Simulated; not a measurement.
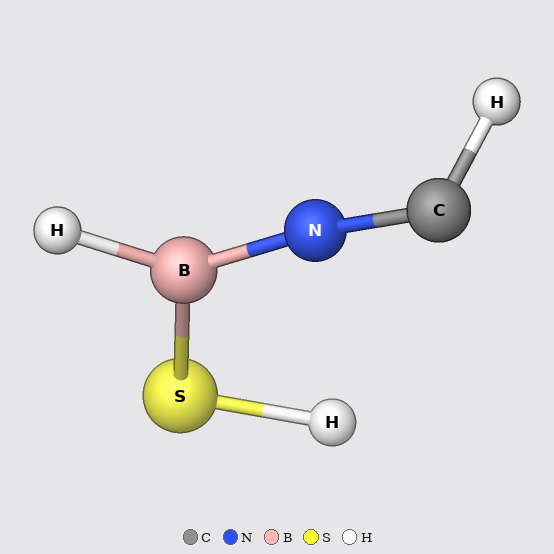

Charge −1, singlet. The computed structure is the end point of a PBE0-D4/def2-TZVPD optimisation. No frequency run is at hand to confirm it as a minimum. Method: RKS PBE0-D4/def2-TZVPPD.

### Estimate the dispersion correction.

−12.4 kJ/mol.

A run of the PBE0-D4/def2-TZVPPD calculation behind this (7 atoms in its input) took 4 s of wall time on 2 threads of Arm Neoverse V2. The host was shared, so the time is rough. The program was a development build.
